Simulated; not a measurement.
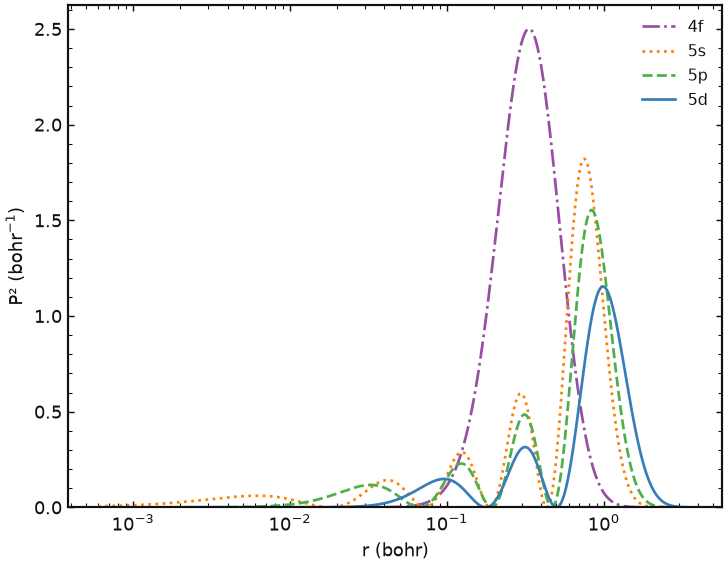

Po⁶⁺ (Z = 84, 78 electrons) in the configuration [Xe] 4f14 5d10. The calculation used the in-house radial solver at this level: scalar-relativistic Kohn-Sham, LDA (Slater exchange, Perdew-Wang correlation), spin-polarised, spherical densities, point nucleus.

The plot shows the radial probability densities P² of 4f, 5p, 5d and 5s.

> What does the plot show?

4f: outer maximum at 0.334 bohr, ⟨r⟩ = 0.429 bohr, 0 nodes, eigenvalue −243.8 eV; 5s: outer maximum at 0.752 bohr, ⟨r⟩ = 0.807 bohr, 4 nodes, eigenvalue −241.7 eV; 5p: outer maximum at 0.838 bohr, ⟨r⟩ = 0.915 bohr, 3 nodes, eigenvalue −175.6 eV; 5d: outer maximum at 0.990 bohr, ⟨r⟩ = 1.13 bohr, 2 nodes, eigenvalue −101.5 eV.

Time and hardware: the run behind this took 0.32 s (wall time) on one thread (processor not recorded).
